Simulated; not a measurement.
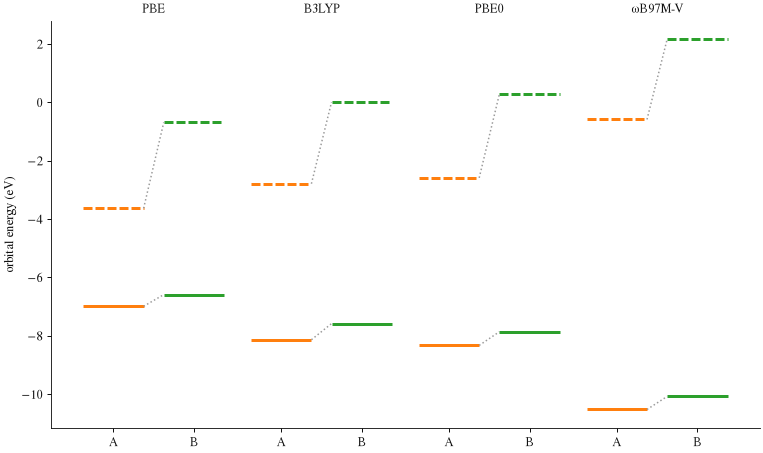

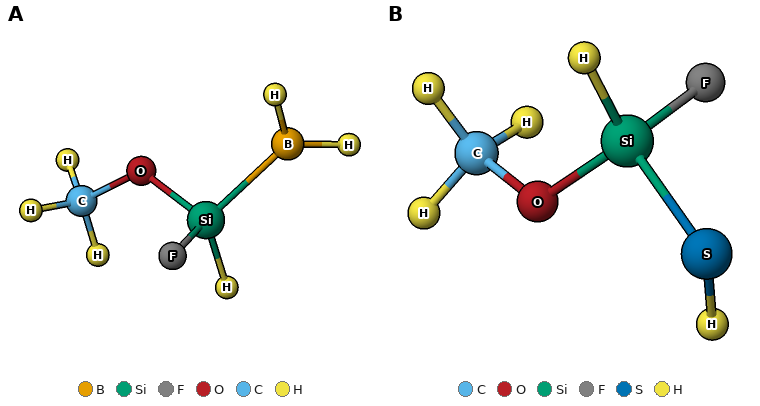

One change: A, CH₆BFOSi (SMILES B[Si@@H](F)OC), becomes B, CH₅FOSSi (SMILES CO[Si@H](F)S). BH₂ on Si is replaced by SH. HOMO (solid) and LUMO (dashed) computed in def2-TZVPP at PBE0-D4/def2-TZVP geometries, both minima by their frequencies, gas phase. Empty levels above zero depend strongly on the basis.

Question: What does the change do to HOMO and LUMO?

Answer: PBE: the HOMO rises by 0.40 eV, the LUMO rises by 2.94 eV, and the separation goes from 3.36 to 5.90 eV. B3LYP: the HOMO rises by 0.55 eV, the LUMO rises by 2.80 eV, and the separation goes from 5.35 to 7.59 eV. PBE0: the HOMO rises by 0.47 eV, the LUMO rises by 2.86 eV, and the separation goes from 5.74 to 8.14 eV. ωB97M-V: the HOMO rises by 0.45 eV, the LUMO rises by 2.75 eV, and the separation goes from 9.94 to 12.24 eV.

Question: Do the functionals agree on the effect?

Answer: They agree on the direction for both levels; the HOMO shift lies between 0.40 and 0.55 eV and the LUMO shift between 2.75 and 2.94 eV, while the separations themselves differ by up to 6.6 eV between functionals.

Caveats: one conformer of each flexible molecule.
